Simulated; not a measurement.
**How basis sets differ on GeS (SMILES [S+]#[Ge-])**

The species is GeS (2 atoms), meant as a singlet with charge 0. As SMILES, `[S+]#[Ge-]`. Geometry: the measured bond length.

```xyz
2

S     0.0000    0.0000    0.0000
Ge    0.0000    0.0000    2.0121
```

Each level gives the vertical ionisation energy (to the doublet cation) (eV). The values are calculated.

```tsv
level	kind	program	value (eV)	CPU time (all runs)
MP2/def2-SV(P)	perturbation theory	unnamed code	10.20	3.5 s
MP2/def2-TZVP	perturbation theory	unnamed code	10.40	8.8 s
MP2/def2-TZVPP	perturbation theory	unnamed code	10.40	10 s
MP2/def2-QZVP	perturbation theory	unnamed code	10.49	31 s
MP2/def2-QZVPP	perturbation theory	unnamed code	10.48	47 s
```

All-electron rows without a relativistic Hamiltonian named are non-relativistic. The values span 10.20 to 10.49 eV. In the correlated wave-function rows the outer d shell of Ge is correlated, in sets not made for it. CPU times are rough (shared hosts).

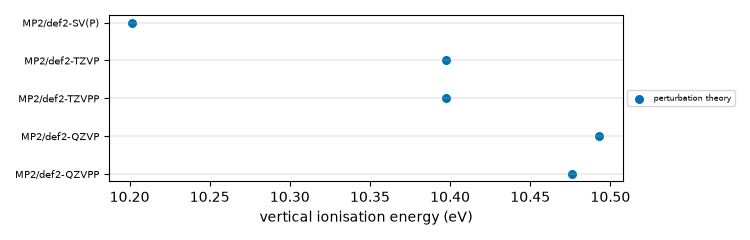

The values of the table, level by level.

Hardware for the timed runs behind this: one thread of Intel Xeon 6975P-C (Granite Rapids). The machines were shared with other jobs. The program was a development build.
